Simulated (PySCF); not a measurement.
**C2H5AlCl3NO (SMILES C/C(N)=[O+]/[Al-]([Cl])([Cl])[Cl]): density, localisation and related maps**

```json
{"atom": "C", "x (Å)": "1.9872", "y (Å)": "0.2768", "z (Å)": "-0.3339"}
{"atom": "C", "x (Å)": "0.6042", "y (Å)": "-0.0603", "z (Å)": "0.1069"}
{"atom": "N", "x (Å)": "0.4056", "y (Å)": "-1.0575", "z (Å)": "0.9464"}
{"atom": "O", "x (Å)": "-0.3420", "y (Å)": "0.6258", "z (Å)": "-0.3505"}
{"atom": "Al", "x (Å)": "-2.1968", "y (Å)": "0.5253", "z (Å)": "-0.4125"}
{"atom": "Cl", "x (Å)": "-2.5519", "y (Å)": "-0.5820", "z (Å)": "-2.1780"}
{"atom": "Cl", "x (Å)": "-2.6610", "y (Å)": "-0.6090", "z (Å)": "1.3721"}
{"atom": "Cl", "x (Å)": "-2.8793", "y (Å)": "2.5174", "z (Å)": "-0.3563"}
{"atom": "H", "x (Å)": "2.0402", "y (Å)": "0.1499", "z (Å)": "-1.4251"}
{"atom": "H", "x (Å)": "2.1674", "y (Å)": "1.3405", "z (Å)": "-0.1236"}
{"atom": "H", "x (Å)": "2.7570", "y (Å)": "-0.3367", "z (Å)": "0.1495"}
{"atom": "H", "x (Å)": "1.1800", "y (Å)": "-1.5922", "z (Å)": "1.3146"}
{"atom": "H", "x (Å)": "-0.5536", "y (Å)": "-1.2398", "z (Å)": "1.2723"}
```

Geometry: PBE0-D3(BJ)/def2-SVP.

Method: wB97X-D/def2-SVPD, SCF density, gas phase (PySCF 2.14.0).

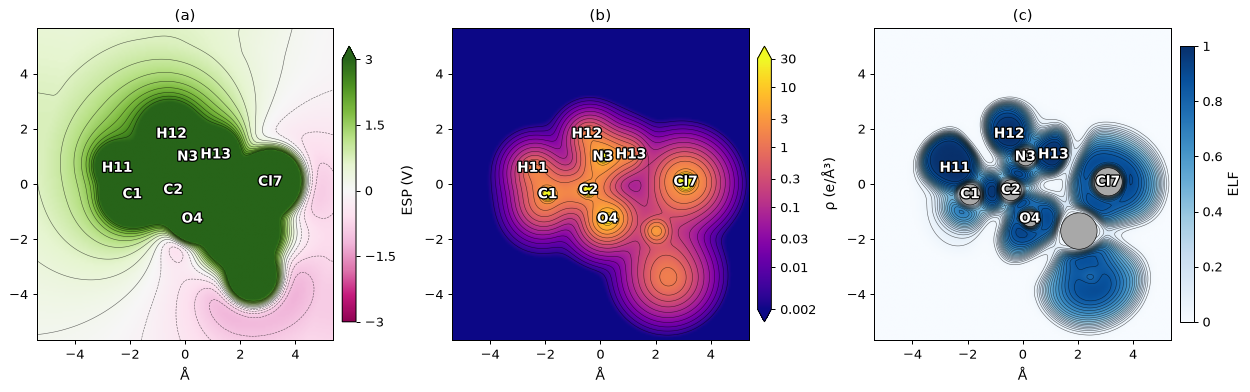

Figure 1. (a) electrostatic potential; (b) total electron density; (c) electron localisation function on the plane of atoms C2, N3 and H13. Grey discs cover the atomic cores in the ELF map.

Q: What do the fields say about this system?

A: The section cuts through C, N, O, Cl and H sites.
C–O (1.26 Å): ρ at the midpoint is about 3 e/Å³; the ELF peaks at about 0.90 between the atoms (a polar covalent bond).
C–N (1.32 Å): ρ at the midpoint is about 2.6 e/Å³; the ELF peaks at about 0.90 between the atoms, as expected for localised, covalent bonding.
C–C (1.49 Å): ρ is about 1.8 e/Å³ halfway; the ELF peaks at about 1 between the atoms; a shared electron pair.
N–H (1.01 Å): the density is about 2.9 e/Å³ at the midpoint; the ELF climbs to about 1 towards the hydrogen, as it does in any bond to H; an ordinary covalent bond to hydrogen.
The ELF also peaks beside Cl8, O4 and Cl7, away from the bonds: lone-pair regions.
In this plane, outside the dense part of the molecule, the potential is most negative (−1.2 V) near Cl8, which lies off the plane.

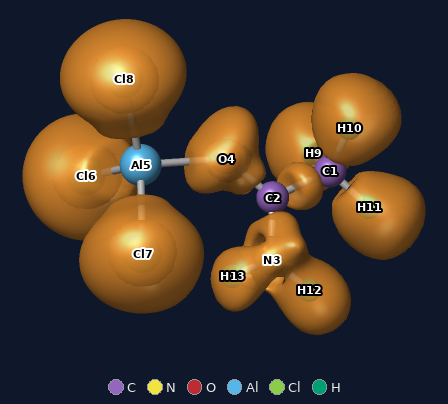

Figure 2. Isosurface of the ELF at 0.75 (orange), seen at a tilt. Only the valence region is drawn (cores and ρ < 0.01 e/Å³ removed).

Q: Where are the electrons localised?

A: The surface consists of one region between bonded C–C atoms (shared pairs), three regions around hydrogen nuclei, three regions on Cl in which the atom's valence shell and bonds are merged, one region on O in which the atom's valence shell and bonds are merged and one joined region spread over several atoms (H, N), in which their bonds and any lone pairs are merged.

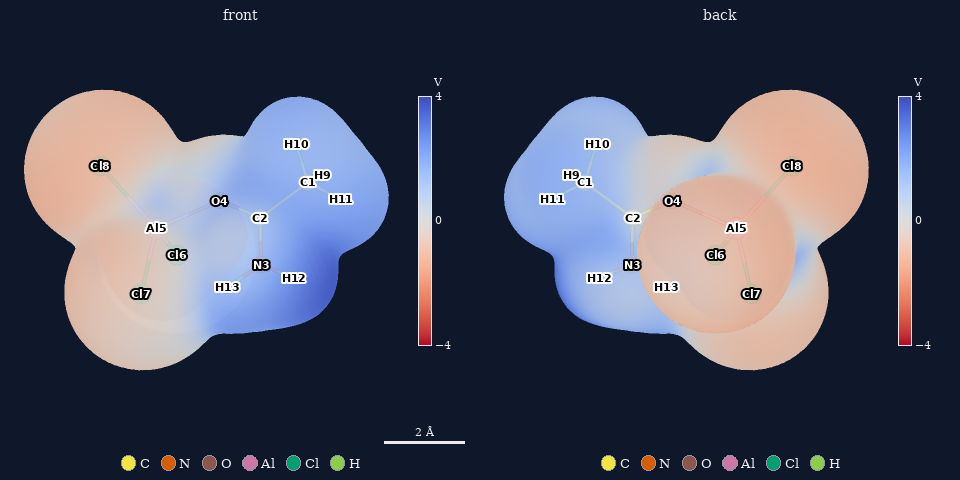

Figure 3. The electrostatic potential painted on the density surface at 0.002 e/bohr³, seen from the front and from behind; red is negative and blue positive.

Q: Which sites attract a positive test charge, and which a negative one?

A: A positive charge is drawn to the negative regions and a negative charge to the positive ones. The most negative region (about −1.2 V) lies over Cl6 and Cl8, the most positive (about +3.5 V) over H12.

The TDDFT wB97X-D/def2-SVPD run behind this (13 atoms in its input) took 4.8 min (wall time) on one thread of Arm Neoverse V2, with a peak memory of 1.5 GiB. The host was shared with other jobs.
